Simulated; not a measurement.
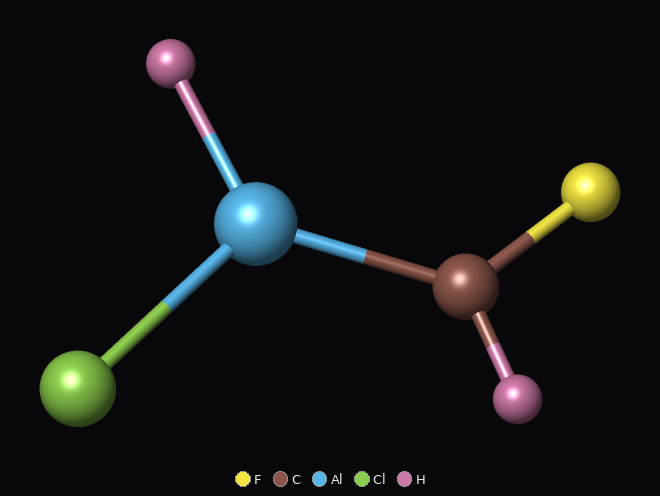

The picture shows the input geometry.

The calculation was set up as follows.

```yaml
crystal:
  periodic: [false, false, false]
  atoms:
    - {symbol: F, position_ang: [2.135661, -0.499682, 0.366019]}
    - {symbol: C, position_ang: [0.835674, -0.574890, -0.220999]}
    - {symbol: Al, position_ang: [-0.583301, 0.515754, 0.261100]}
    - {symbol: Cl, position_ang: [-2.544416, 0.239693, -0.773718]}
    - {symbol: H, position_ang: [0.845333, -1.380353, -0.981239]}
    - {symbol: H, position_ang: [-0.688951, 1.699477, 1.348837]}
basis:
  gaussian: {orbitals: def2-TZVPD}
total_charge: -1
hamiltonian: {xc: pbe0, dispersion: d4}
relax: {f_tol: 0.005, max_steps: 200}
```

It was started with:

```sh
dft run in.yaml --threads 2 --pin off --events-out ev --progress --plain --max-ram 4352MiB
```

What the program printed (its end):

```
mean field -22898.57685349 eV, -841.5071781531 hartree, gradient 5.1e-5 eV, S^2 0.000000; 1 other end points of the search recorded, 0 dependent functions left out
the calculation of the forces begins
reference -22898.57689762 eV, -841.5071797747 hartree; 24, 24 occupied and 160, 160 virtual orbitals, 1075 factors
Total energy: -22898.68336263 eV, -841.5110922917 hartree
Atom 0 at     2.109695    -0.493477     0.361235 Å, force    -0.000526     0.000764    -0.000156 eV/Å
Atom 1 at     0.827348    -0.568839    -0.216421 Å, force    -0.000010    -0.000661    -0.000080 eV/Å
Atom 2 at    -0.584865     0.504520     0.250412 Å, force     0.001278    -0.000264     0.000373 eV/Å
Atom 3 at    -2.510893     0.238208    -0.761632 Å, force     0.001068    -0.001966    -0.001845 eV/Å
Atom 4 at     0.835697    -1.360173    -0.967701 Å, force    -0.002437     0.000540    -0.000231 eV/Å
Atom 5 at    -0.676982     1.679759     1.334108 Å, force     0.000627     0.001586     0.001939 eV/Å
Dipole moment:    -0.309531     0.007881    -0.114303 e Å
```

Timing: the PBE0-D4/def2-TZVPD run behind this (6 atoms in its input) needed 37 s on 2 threads of Intel Xeon Platinum 8375C. The host was shared with other jobs. The program was a development build.
